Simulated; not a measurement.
**Cu(111) / 1 layer Rh(111) / Cu(111): resistance against film thickness**

Aim: what a thin film of another metal adds to the resistance, first Cu(111) / 1 layer Rh(111) / Cu(111).

Main program and level: unnamed code; plane-wave DFT, PBE, PAW files; ballistic transport by layer matching (Landauer), zero bias; PAW set soft_1, in the first sound run; inputs show where later runs differ.

### 1. Starting point

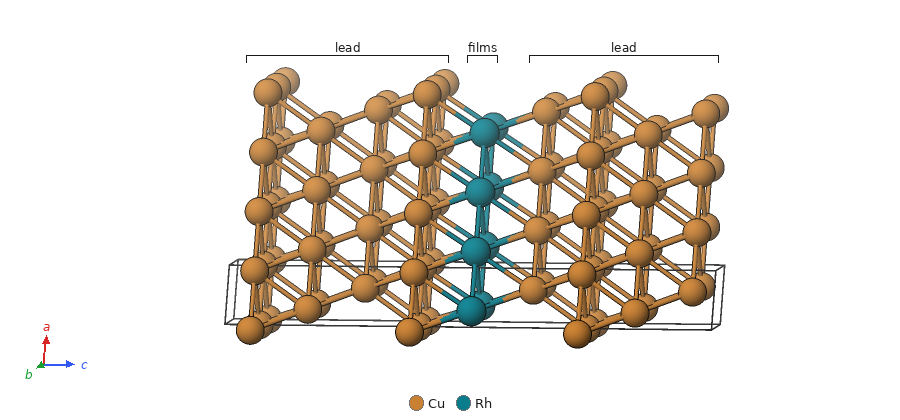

Start, viewed from the side, with the c axis across the page; copper orange, rhodium blue. 4×2×1 cells are drawn. Some periodic images of atoms are drawn too.

The cell holds 9 atoms: 8 Cu and 1 Rh. Its edges and angles: a = 2.556 Å, b = 2.556 Å, c = 19.127 Å, α = 90.0°, β = 90.0°, γ = 120.0°. It derives from Cu and Rh. Regions: lead, 8 atoms (8 Cu); films, 1 atom (1 Rh). The structure is stacked along c, and the current runs across the ab planes.

### 2. With 1 layer

The film is laid into the lead at the lead's in-plane lattice, and the cell closes on the lead's own image. The mesh across the current, 32×32, is finer than the density's, because channels open and close sharply across the zone. Energies from -1 to 1 eV in steps of 0.036 eV cover the slope of the Fermi function at 300 K, so the program can form a conductance.

input.yaml reads:

```yaml
crystal:
  lattice:
    - [2.5561627297, 0.0, 0.0]
    - [-1.2780813649, 2.2137018601, 0.0]
    - [0.0, 0.0, 19.127005172]
  atoms:
    - { symbol: Cu, position: [0.0, 0.0, 0.0545589367] }
    - { symbol: Cu, position: [0.3333333333, 0.6666666667, 0.1636768101] }
    - { symbol: Cu, position: [0.6666666667, 0.3333333333, 0.2727946835] }
    - { symbol: Cu, position: [0.0, 0.0, 0.3819125569] }
    - { symbol: Rh, position: [0.3333333333, 0.6666666667, 0.5] }
    - { symbol: Cu, position: [0.6666666667, 0.3333333333, 0.6180874431] }
    - { symbol: Cu, position: [0.0, 0.0, 0.7272053165] }
    - { symbol: Cu, position: [0.3333333333, 0.6666666667, 0.8363231899] }
    - { symbol: Cu, position: [0.6666666667, 0.3333333333, 0.9454410633] }
kpoints:
  mp_grid: { grid: [17, 17, 2] }
hamiltonian:
  xc: pbe
  pseudopotentials: { kind: paw, paw: { folder: soft_1 } }
scf:
  occupations: { method: fermi_dirac, width: 0.1 }
output:
  transmission: { leads: [[0, 1]], kmesh: [32, 32], e_range: [-1.0, 1.0], de: 0.036 }
  write_potential: true
  write_density: true
  volumetric_format: npy
  elf: true
```

The run is started by

```bash
$ dft run input.yaml --threads 4 --pin off --max-ram 15360MiB --backend cpu --events-out ev --progress --plain --runs-dir out
```

Numbers of over 12 decimals in the logs are rounded to 6 here.

What it wrote:

```text
Engine: dft, x86_64-unknown-linux-gnu
Pseudopotentials: kind: paw
Pseudopotential: Cu, paw, valence charge 19, recommended cutoff 420 eV (normal), soft_1/Cu.paw
Pseudopotential: Rh, paw, valence charge 17, recommended cutoff 420 eV (normal), soft_1/Rh.paw
Functional definition: PBE
  parameter kappa = 0.804
  parameter beta = 0.066725
  exchange = pbe_x(kappa = kappa, mu = beta*pi^2/3)
  correlation = pbe_c(beta = beta)
Crystal: 9 atoms, lattice volume = 108.232 Å³
Basis set: ecut = 420 eV, 2169 PW (Γ)
Bands: 102, of which v1, the nominal top of the filled ones, is band 85 counted from 1 (84 counted from 0)
Symmetry: 12 space group operations
Space group: P-3m1 (ITA 164), of the structure as read, at distance tolerance 4.8e-5 Å
k-points: 66 of 578
Non-local potential: Cu, projectors of the file, l = 0: 3, l = 1: 2, l = 2: 3, l = 3: 1
Non-local potential: Rh, projectors of the file, l = 0: 3, l = 1: 2, l = 2: 2, l = 3: 1
PAW form: soft (Blöchl's): semilocal exchange-correlation on the pseudo side does not see the compensation charge
PAW one-centre angular grid: Cu, 590 points (default); XC on 64 Gauss nodes
PAW one-centre angular grid: Rh, 590 points (default); XC on 64 Gauss nodes
Initial density: superposition of atomic densities (chi_scale 0.1, normalization cell, long waves of neutral atoms (reshape's long-wave potential 5.93 eV rms, cloud 2.74 Å wide))
Initial wavefunctions: pseudopotential atomic-orbital guess
Functional: x = pbe(κ = 0.804, μ = 0.219515), c = pbe(β = 0.066725)
SCF iter   1: F=—  HF=-59413.290928 eV  |F-HF|=—  |Δ(HF+E_count)|=         —  Δρ=2.23e-1  dr2=1.44e2  ethr=3.10e-3  ⟨swp⟩=4.5  Hψ=20316  notcnv=0  defer=144
preconditioner: auto → Kerker (q_TF=auto, 2.939 Å⁻¹)  [metal: Δε(μ)=0.032 eV  Ē_g=9.630 eV  σ=0.100 eV  W_gap=0.08  n_scr=46 (ndim 8)  ℏωp=35.2 eV  f_vac=0.000  D(μ)=3.79/eV (n_scr^D=14)]
SCF iter   2: F=—  HF=-59406.122481 eV  |F-HF|=—  |Δ(HF+E_count)|=    7.17e0  Δρ=8.09e-2  dr2=4.13e1  ethr=3.10e-3  ⟨swp⟩=2.1  Hψ=12016  notcnv=0  defer=468
SCF iter   3: F=—  HF=-59404.702888 eV  |F-HF|=—  |Δ(HF+E_count)|=    1.42e0  Δρ=5.88e-2  dr2=3.71e0  ethr=3.10e-3  ⟨swp⟩=2.6  Hψ=12019  notcnv=0  defer=482
SCF iter   4: F=—  HF=-59404.235125 eV  |F-HF|=—  |Δ(HF+E_count)|=   4.68e-1  Δρ=1.42e-2  dr2=6.44e-1  ethr=2.20e-3  ⟨swp⟩=2.3  Hψ=9925  notcnv=0  defer=514
SCF iter   5: F=—  HF=-59404.259851 eV  |F-HF|=—  |Δ(HF+E_count)|=   2.47e-2  Δρ=6.11e-3  dr2=1.94e-1  ethr=3.81e-4  ⟨swp⟩=2.6  Hψ=10824  notcnv=0  defer=518
SCF iter   6: F=—  HF=-59404.265020 eV  |F-HF|=—  |Δ(HF+E_count)|=   5.17e-3  Δρ=1.12e-2  dr2=2.46e-1  ethr=1.15e-4  ⟨swp⟩=2.0  Hψ=9487  notcnv=0  defer=518
SCF iter   7: F=—  HF=-59404.245764 eV  |F-HF|=—  |Δ(HF+E_count)|=   1.93e-2  Δρ=3.50e-3  dr2=6.91e-2  ethr=1.15e-4  ⟨swp⟩=1.4  Hψ=7616  notcnv=0  defer=515
SCF iter   8: F=—  HF=-59404.245201 eV  |F-HF|=—  |Δ(HF+E_count)|=   5.63e-4  Δρ=1.32e-3  dr2=8.49e-3  ethr=4.09e-5  ⟨swp⟩=1.0  Hψ=6464  notcnv=0  defer=515
SCF iter   9: F=—  HF=-59404.245044 eV  |F-HF|=—  |Δ(HF+E_count)|=   1.57e-4  Δρ=1.21e-3  dr2=1.10e-2  ethr=5.02e-6  ⟨swp⟩=1.1  Hψ=6375  notcnv=0  defer=515
SCF iter  10: F=—  HF=-59404.244842 eV  |F-HF|=—  |Δ(HF+E_count)|=   2.02e-4  Δρ=1.82e-4  dr2=1.22e-4  ethr=5.02e-6  ⟨swp⟩=1.0  Hψ=6274  notcnv=0  defer=515
SCF iter  11: F=—  HF=-59404.244840 eV  |F-HF|=—  |Δ(HF+E_count)|=   1.93e-6  Δρ=1.35e-4  dr2=1.00e-4  ethr=7.25e-8  ⟨swp⟩=2.0  Hψ=8548  notcnv=0  defer=515
SCF iter  12: F=—  HF=-59404.244841 eV  |F-HF|=—  |Δ(HF+E_count)|=   1.21e-6  Δρ=3.55e-5  dr2=3.66e-6  ethr=5.93e-8  ⟨swp⟩=1.0  Hψ=6224  notcnv=0  defer=515
SCF iter  13: F=—  HF=-59404.244841 eV  |F-HF|=—  |Δ(HF+E_count)|=   3.08e-7  Δρ=2.02e-5  dr2=1.83e-6  ethr=2.17e-9  ⟨swp⟩=2.2  Hψ=8690  notcnv=0  defer=515
SCF iter  14: F=—  HF=-59404.244841 eV  |F-HF|=—  |Δ(HF+E_count)|=   8.82e-8  Δρ=1.24e-5  dr2=3.14e-7  ethr=1.08e-9  ⟨swp⟩=2.6  Hψ=9384  notcnv=0  defer=515
SCF iter  15: F=-59404.244841 eV  HF=-59404.244841 eV  |F-HF|=1.10e-8  |Δ(HF+E_count)|=   1.43e-8  Δρ=2.89e-6  dr2=1.67e-8  ethr=5.92e-11  ⟨swp⟩=8.0  Hψ=21788  notcnv=0
SCF 1 converged in 15 iterations: F = -59404.244841 eV  dr2 = 1.67e-8
  greatest PAW one-centre occupation: 1.000 electrons in one spin orbital (limit 2), on the Rh atom at site 4 (counted from 0), in its partial waves of l = 0
transmission: 331 of 3264 steps passed
transmission: 659 of 3264 steps passed
[...]
transmission: 3264 of 3264 steps passed
SCF converged after 15 iterations
Free energy (F): -59404.244841 eV
Harris-Foulkes:  -59404.244841 eV  (|F-HF|=1.10e-8)
Internal energy: -59404.111670 eV  (E = F + TS)
E sigma→0 (E₀):  -59404.178255 eV
Entropy (-TS):   -0.133171 eV (-14.797 meV/atom)
Fermi energy:    17.071290 eV
--- Per-component energies (eV) ---
  E_band       = -2995.382779
  E_kinetic    = 2632.944438
  E_local      = -38558.954067  (includes V_loc(G=0)·N_el)
  E_nonlocal   = 7416.952904
  E_hartree    = 16349.108852
  E_xc         = -754.386833
  E_vxc        = -966.816088  (∫ρ·V_xc dr)
  E_paw        = -18122.172528  (= ΣΔE_a)
  E_vpaw       = -6217.744648  (= ΣTr[D̂ρ^β])
  E_aug_tail   = 0.008212  (compensation charges beyond the density's cutoff)
  E_ewald      = -28367.612647
  E_smearing   = -0.133171  (= −TS)
  E_closure    = -0.000000  (closes the sum)
  Σ components = -59404.244841   (vs F -59404.244841, Δ=0.00e0)
--- Band table (eV; the first three rows and the last of 66) ---
  k-point 0: bands = [... 81 lower, 15.2527, 15.3984, 15.3984, 15.4325, 15.4325, 15.5674, 15.7086, 17.3008, ... 13 higher]
  k-point 1: bands = [... 81 lower, 15.2859, 15.2859, 15.3815, 15.3815, 15.4385, 15.4385, 16.1334, 17.3008, ... 13 higher]
  k-point 2: bands = [... 81 lower, 15.2281, 15.2677, 15.4032, 15.4056, 15.4359, 15.9570, 16.1979, 17.2767, ... 13 higher]
  k-point 65: bands = [... 81 lower, 19.7939, 19.8006, 19.9280, 20.2050, 20.4095, 20.9342, 21.0998, 21.5636, ... 13 higher]
--- Transmission ---
  basis      : 55 plane waves across, 32 finite elements along
  points     : 102, standing for a mesh of 32 x 32
  filling    : by the input's occupations and mesh, since the crystals that have channels conduct as metals do. If one of these is a semiconductor, that mesh has misplaced its level
  energies   : 56 from -1.000000 to 0.980000 eV about the Fermi level, 0.036000 eV apart; the leads are filled to 0.000000 eV, and channels, transmission and decay are at 0.008000 eV
  crystal 0  : Cu1, at the sites [0, 1], period 2.0871 Å, over 16.70 Å; its Hamiltonian steps by up to 7.4 meV
    offset         : up to 0.0000 Å between an atom of the period and one for which it stands
    filled         : 19.1 meV over the level at which it is neutral
    channels       : 7.880859e-1 a spin
    conductance    : 1.0812e15 S/m² at 300 K; may be off by some 0.0 % by where its bands' edges are placed, 2.9 % from the k-mesh, 0.1 % from the distance to neutral
    slowest decay  : 0.0485 /Å at (0.0938, 0.0000)
  junction   : crystal 0 to crystal 0, 0.70 to 17.74 Å
    transmission   : 6.075231e-1 a spin
    conductance    : 8.3230e14 S/m² at 300 K (7.8168e14 on every other point, 8.3374e14 on every other energy)
    error estimate : 0.2 % from the energy spacing and 0.0 % from band edges of the leads and from resonances (wavevectors taken as independent; lower de), 4.3 % from the k-mesh, 2.0 % from the steps of its leads' Hamiltonians or their offsets (lay more layers), 1.0 % from the distance to neutral
    resistance     : 2.7657e-4 Ω µm² beyond half of each lead's own
```

Run time: 2.4 min. Hardware: 4 threads of Intel Xeon Platinum 8375C at 2.90GHz (Ice Lake), shared host; peak memory 0.99 GiB.

Reading the cycles: dr2 is the Hartree energy of the density residual (eV), the measure of convergence; HF is the Harris–Foulkes estimate of the energy, which meets the free energy F at convergence.

This step gave:

* free energy: -59404.2448 eV
* energy at zero smearing: -59404.1783 eV
* Fermi energy: 17.07 eV
* cell area: 5.659 Å²
* step of the lead's potential: 7.4 meV
* ballistic conductance of the lead: 1.08e15 S/m²
* estimated errors of the lead's conductance: 0, 2.9, 0.1 % (band edges, k-mesh, distance from neutral)
* lead conductance per cell: 0.7896 G₀
* conductance of the junction: 8.32e14 S/m²
* junction conductance per cell: 0.6078 G₀
* estimated errors of the junction's conductance: 0.2, 0, 4.3, 2, 1 % (energy step, band edges, k-mesh, leads' steps, distance from neutral)
* area resistance that the stack adds (contact term taken off, spin by spin): 0.2766 fΩ m²

Per spin. Table of transmission, zone mean by energy, zero at the Fermi level:

| energy (eV) | transmission, zone mean |
| --- | --- |
| -1.000 | 0.451 |
| -0.784 | 0.487 |
| -0.604 | 0.504 |
| -0.388 | 0.547 |
| -0.208 | 0.584 |
| -0.064 | 0.602 |
| 0.008 | 0.608 |
| 0.116 | 0.653 |
| 0.188 | 0.647 |
| 0.404 | 0.589 |
| 0.584 | 0.608 |
| 0.800 | 0.577 |

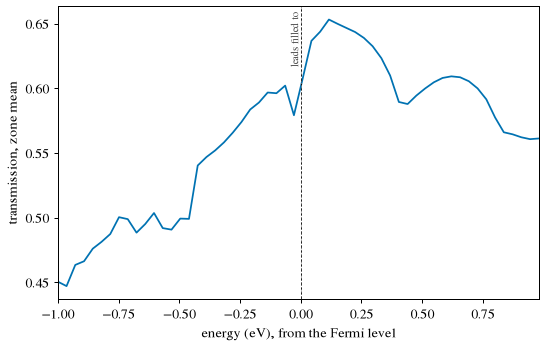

Transmission, zone mean against energy.

Per spin. Table of open channels, zone mean, lead by energy, zero at the Fermi level:

| energy (eV) | open channels, zone mean, lead |
| --- | --- |
| -1.000 | 0.647 |
| -0.784 | 0.688 |
| -0.604 | 0.741 |
| -0.388 | 0.753 |
| -0.208 | 0.782 |
| 0.008 | 0.788 |
| 0.188 | 0.835 |
| 0.404 | 0.823 |
| 0.584 | 0.829 |
| 0.800 | 0.847 |

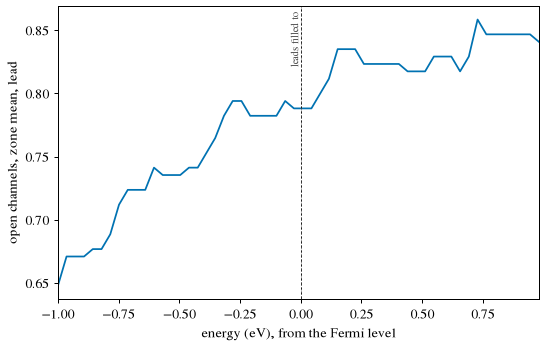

Open channels, zone mean, lead, plotted against energy.

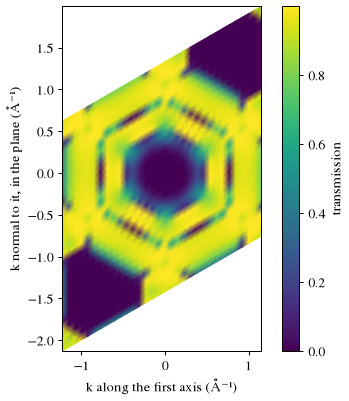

Transmission over k1 and k2. At 0.0080 eV from the Fermi level.

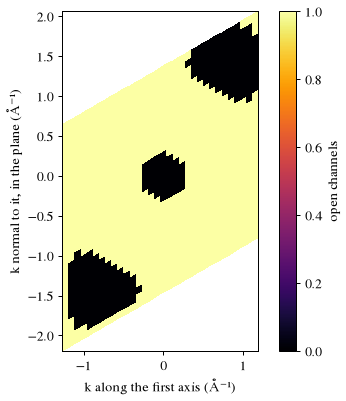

Open channels over k1 and k2. At 0.0080 eV from the Fermi level.

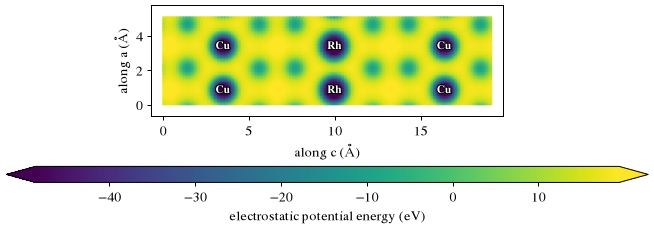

Electrostatic potential energy in the ca plane at fractional y = 0.667, with atoms of Cu and Rh within 0.2 Å of it. With pseudopotentials it is smooth inside the atoms' cores, unlike the true potential.

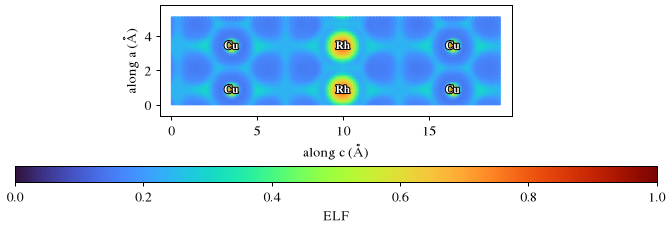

ELF in the ca plane at fractional y = 0.667, with atoms of Cu and Rh within 0.2 Å of it. It is the smooth field of the valence electrons, not physical close to the nuclei.

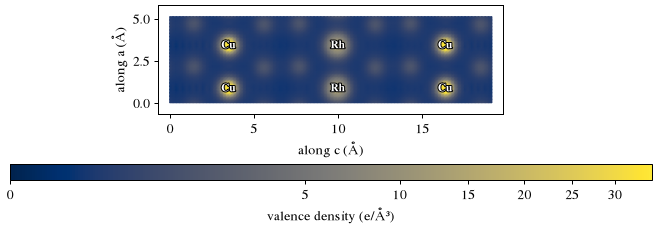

Valence density in the ca plane at fractional y = 0.667, with atoms of Cu and Rh within 0.2 Å of it. It is the smooth field of the valence electrons, not physical close to the nuclei. The colour scale is stretched toward low values.

The lead's potential steps by 7.4 meV from period to period, small in itself. The program estimates the junction's conductance to 4.3 % from the k-mesh, 1 % from the leads' distance from neutral and 2 % from their steps.

By hand: 1/G − 1/G_lead = 1/0.8323 − 1/1.081 = 0.277 fΩ m² with G in 10¹⁵ S/m².

### 3. With 3 layers, k-mesh 17×17×1, film layers 3

The stack now holds 3 film layers; the k-mesh follows the cell, and the energies span -0.27 to 0.27 eV.

System of this step: Cu(111) / 3 layers Rh(111) / Cu(111). The cell holds 12 atoms: 9 Cu and 3 Rh. Cell: a = 2.556 Å, b = 2.556 Å, c = 26.075 Å, α = 90.0°, β = 90.0°, γ = 120.0°. It derives from Cu and Rh. Regions: lead, 9 atoms (9 Cu); films, 3 atoms (3 Rh). The structure is stacked along c, and the current runs across the ab planes.

input.yaml reads:

```yaml
crystal:
  lattice:
    - [2.5561627297, 0.0, 0.0]
    - [-1.2780813649, 2.2137018601, 0.0]
    - [0.0, 0.0, 26.0745435793]
  atoms:
    - { symbol: Cu, position: [0.0, 0.0, 0.0400217577] }
    - { symbol: Cu, position: [0.3333333333, 0.6666666667, 0.120065273] }
    - { symbol: Cu, position: [0.6666666667, 0.3333333333, 0.2001087884] }
    - { symbol: Cu, position: [0.0, 0.0, 0.2801523037] }
    - { symbol: Rh, position: [0.3333333333, 0.6666666667, 0.366775455] }
    - { symbol: Rh, position: [0.6666666667, 0.3333333333, 0.4599782423] }
    - { symbol: Rh, position: [0.0, 0.0, 0.5531810296] }
    - { symbol: Cu, position: [0.3333333333, 0.6666666667, 0.6398041809] }
    - { symbol: Cu, position: [0.6666666667, 0.3333333333, 0.7198476963] }
    - { symbol: Cu, position: [0.0, 0.0, 0.7998912116] }
    - { symbol: Cu, position: [0.3333333333, 0.6666666667, 0.879934727] }
    - { symbol: Cu, position: [0.6666666667, 0.3333333333, 0.9599782423] }
kpoints:
  mp_grid: { grid: [17, 17, 1] }
hamiltonian:
  xc: pbe
  pseudopotentials: { kind: paw, paw: { folder: soft_1 } }
scf:
  occupations: { method: fermi_dirac, width: 0.1 }
output:
  transmission:
    leads: [[0, 1]]
    kmesh: [32, 32]
    e_range: [-0.27, 0.27]
    de: 0.036
  write_potential: true
  write_density: true
  volumetric_format: npy
```

What it wrote:

```text
[...]
Crystal: 12 atoms, lattice volume = 147.545 Å³
Basis set: ecut = 420 eV, 2937 PW (Γ)
Bands: 134, of which v1, the nominal top of the filled ones, is band 111 counted from 1 (110 counted from 0)
Symmetry: 12 space group operations
[...]
k-points: 33 of 289
[...]
--- Transmission ---
  basis      : 55 plane waves across, 40 finite elements along
  points     : 102, standing for a mesh of 32 x 32
[...]
filled         : 23.9 meV over the level at which it is neutral
    channels       : 7.880859e-1 a spin
[...]
slowest decay  : 0.0555 /Å at (0.0938, 0.0000)
  junction   : crystal 0 to crystal 0, -0.70 to 23.29 Å
    transmission   : 6.228271e-1 a spin
[...]
resistance     : 2.4494e-4 Ω µm² beyond half of each lead's own
[key lines of the parts left out:]
SCF converged after 15 iterations
Free energy (F): -78834.799573 eV
Fermi energy:    18.007687 eV
```

Run time: 1.8 min. Hardware: 4 threads; peak memory 1.1 GiB.

Numbers from this step:

```
free energy                                                                : -78834.7996 eV
energy at zero smearing                                                    : -78834.6776 eV
Fermi energy                                                               : 18.01 eV
step of the lead's potential                                               : 5.2 meV
lead conductance per cell                                                  : 0.7898 G₀
conductance of the junction                                                : 8.55e14 S/m²
junction conductance per cell                                              : 0.6244 G₀
estimated errors of the junction's conductance                             : 0.2, 0, 2.3, 1.4, 0.7 % (energy step, band edges, k-mesh, leads' steps, distance from neutral)
area resistance that the stack adds (contact term taken off, spin by spin) : 0.2449 fΩ m²
```

Per spin. Transmission, zone mean against energy, zero at the Fermi level:

| energy (eV) | transmission, zone mean |
| --- | --- |
| -0.270 | 0.571 |
| -0.234 | 0.561 |
| -0.198 | 0.575 |
| -0.162 | 0.568 |
| -0.126 | 0.586 |
| -0.090 | 0.595 |
| -0.054 | 0.617 |
| -0.018 | 0.621 |
| 0.018 | 0.623 |
| 0.054 | 0.635 |
| 0.090 | 0.629 |
| 0.126 | 0.621 |
| 0.162 | 0.626 |
| 0.198 | 0.594 |
| 0.234 | 0.582 |
| 0.270 | 0.568 |

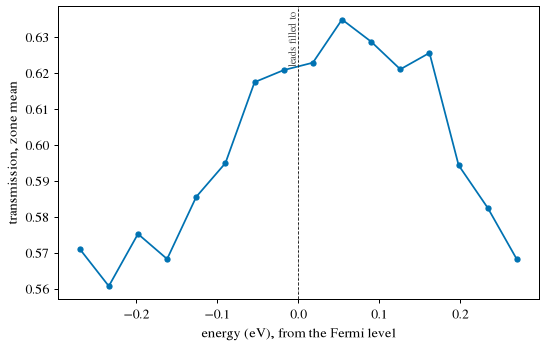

Transmission, zone mean, plotted against energy.

The conductance of the junction is 8.5e14 S/m², 2.7 % over the 8.3e14 S/m² of the last finished run, within the error estimates, leads' steps apart, of 4.3 and 2.3 %.

(Part 1 of 2 ends here.)

[Logs are printed without paths, hosts, clocks, repeated set-up lines and the standing remarks that a program may print on its own settings, such as how far it seeks lower states.]

[Hosts, paths, dates, database ids (printed as entryN), source tags and the programs' standing remarks are cut or masked in the printed files.]
